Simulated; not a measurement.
AlFH$_{3}$Sb (SMILES [F][AlH][SbH2])

```csv
atom,x (Å),y (Å),z (Å)
F,-1.1963,-1.5465,1.2350
Al,-0.2526,-1.0636,-0.0518
Sb,1.2883,1.0156,0.3265
H,-0.4543,-1.9112,-1.3926
H,2.4553,0.1848,-0.6422
H,1.8517,0.1879,1.7348
```

Core potentials replace the inner electrons of Sb.

Level of theory: RKS LDA/def2-SVP.

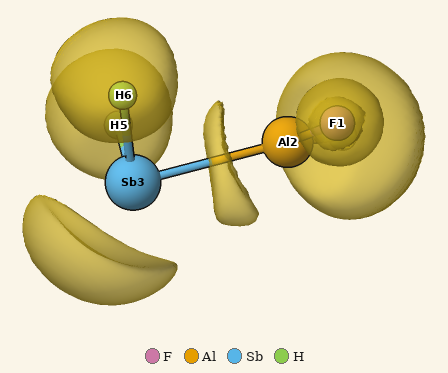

Figure 1. Isosurface of the ELF at 0.8 (yellow), seen from one side. Only the valence region is drawn (cores and ρ < 0.01 e/Å³ removed).

Question: What do the ELF domains correspond to?

Answer: The ELF exceeds this value in one region between bonded Al–Sb atoms (shared pairs), three regions around hydrogen nuclei, one lobe on Sb, pointing away from the bonds (lone pairs) and one region wrapped around F (its valence shell). Along the contacts the grid gives the following. Al–F (1.67 Å): the ELF peaks at about 0.85 in the valence shell of F, 0.5 Å from its nucleus, and is about 0.25 at the midpoint. Al–Sb (2.62 Å): the ELF peaks at about 0.90 between the atoms: a covalent bond.

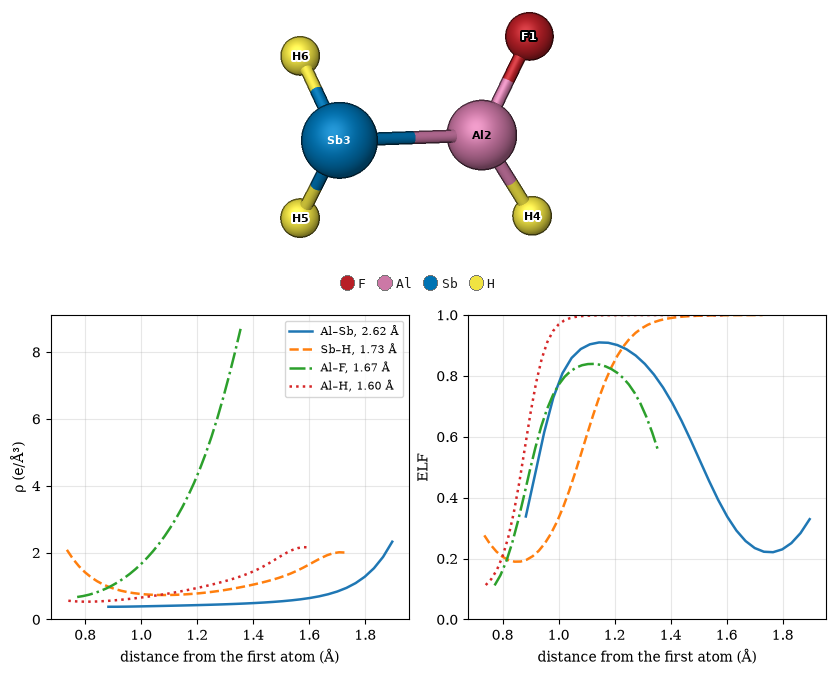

Figure 2. Electron density and electron localisation function along straight lines between neighbouring atoms. The curves leave out the atomic cores. The structure is drawn too.

Question: What can be read from the curves?

Answer: Al–Sb (2.62 Å): ρ at the midpoint is about 0.46 e/Å³; the ELF peaks at about 0.90 between the atoms, as expected for a shared electron pair.
Sb–H (1.73 Å): the density is about 1 e/Å³ at the midpoint; the ELF climbs to about 1 towards the hydrogen.
Al–F (1.67 Å): ρ at the midpoint is about 0.79 e/Å³; the ELF peaks at about 0.85 in the valence shell of F, 0.5 Å from its nucleus, and is about 0.25 at the midpoint.
Al–H (1.60 Å): the density is about 0.53 e/Å³ at the midpoint; the ELF climbs to about 1 towards the hydrogen.

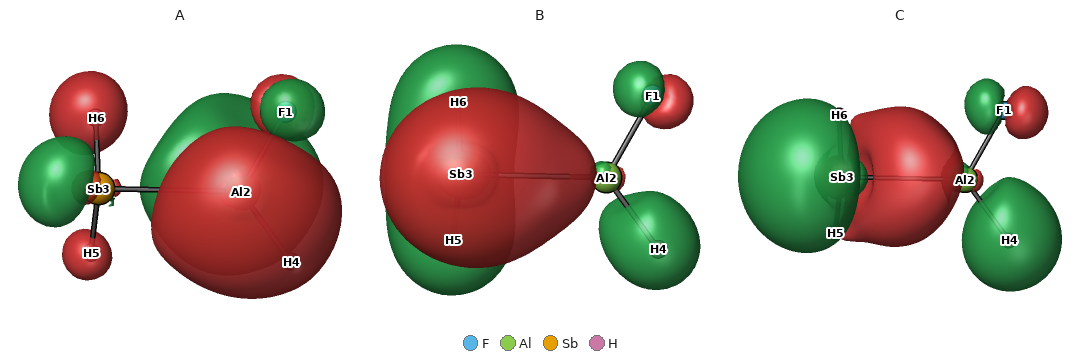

Figure 3. Three frontier orbitals at ±0.08 Å⁻³ᐟ² (green and red are the two phases), in no order.

Question: Order the three orbitals by energy and name them.

Answer: B is the HOMO−1 (−7.47 eV). Its weight (Hirshfeld) is mainly on Sb3 (about 60 %), H6 (about 15 %), H5 (about 10 %) and Al2 (about 10 %). C is the HOMO (−6.33 eV). It lies mainly on Sb3 (about 55 %), Al2 (about 20 %) and H4 (about 15 %). A is the LUMO (−2.28 eV). It lies mainly on Al2 (about 70 %), Sb3 (about 15 %) and F1 (about 5 %).

Question: What is the HOMO–LUMO gap?

Answer: 4.05 eV between the orbital energies.

The LDA/def2-SVP relaxation behind this (6 atoms in its input) needed 15 s on one thread (processor not recorded). Launch command: `dft run input.yaml --threads 1 --pin off --max-ram 2048MiB --backend cpu --events-out ev --progress --plain --runs-dir out`. The program was a development build.
